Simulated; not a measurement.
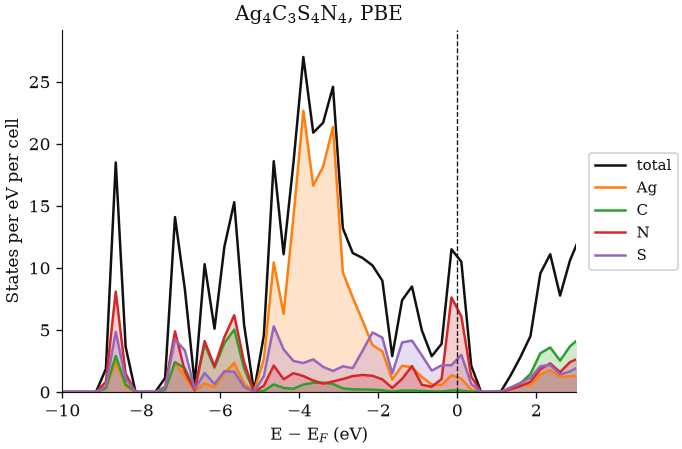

Density of states. Energies are counted from the Fermi level. The partial curves are projected on Löwdin-orthogonalised atomic shells.

System: Ag4C3S4N4 (defect cell), 15 atoms in the cell, cell charge −1 e.

Computed with an electronic-structure code: DFT with PBE, PAW plane waves, no spin polarisation, 4×3×2 k mesh, 420 eV cutoff.

Metal or insulator, and how many states lie at the Fermi level?

Answer. It is a metal. The density of states at the Fermi level isn't well fixed here: it changes fast, and within 0.3 eV it runs from 3.8 to 12 per eV and cell.

Which states dominate at the Fermi level?

Answer. By projected weight, the states within 0.3 eV of the Fermi level are N (65 %) and S (25 %).

The electron count is odd and the run has no spin polarisation, so a magnetic state may lie lower. The atoms aren't at rest in this cell (largest force 8.4 eV/Å), so the relaxed material can differ. The cell carries a charge of -1 e on a uniform background.

The run behind this (15 atoms in its input) needed 54 s of wall time on 2 threads (processor not recorded). The program was a development build.
